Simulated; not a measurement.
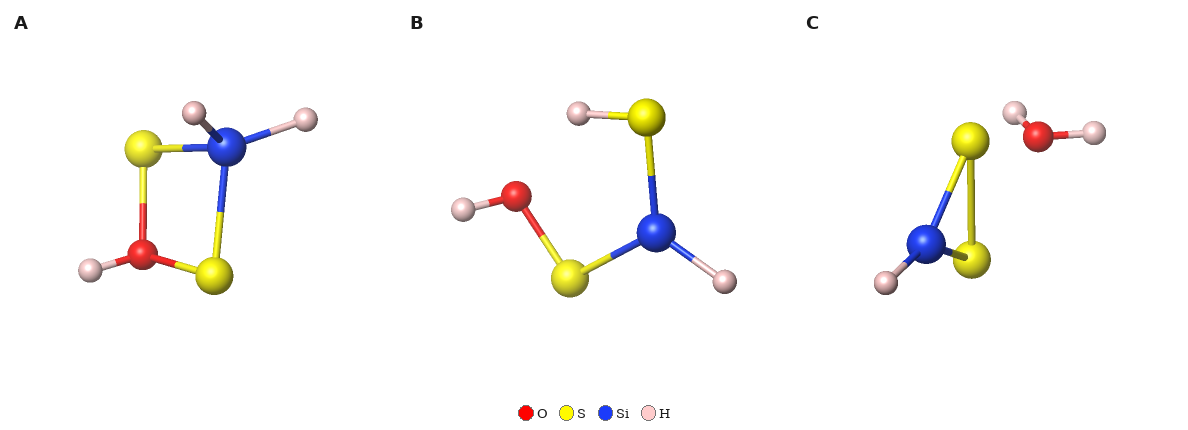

3 stationary structures of one formula. Charge +1, singlet. Geometries: PBE-D4/def2-SVP. Electronic energies: PBE-D4/def2-SVP, without zero-point energy. No frequency run is at hand to confirm each as a minimum. Each is one conformer, not always the lowest.

Question: Which structure is the most stable?

Answer: B is lowest (C1); C lies 19.0 kcal/mol above it, A lies 49.9 kcal/mol above it (Cs).

Time and hardware: 3 timed runs behind this (inputs of 7 atoms) took 19 to 52 s of wall time each, on 2 threads of Intel Xeon Platinum 8175M. The hosts were shared with other jobs. The program was a development build.
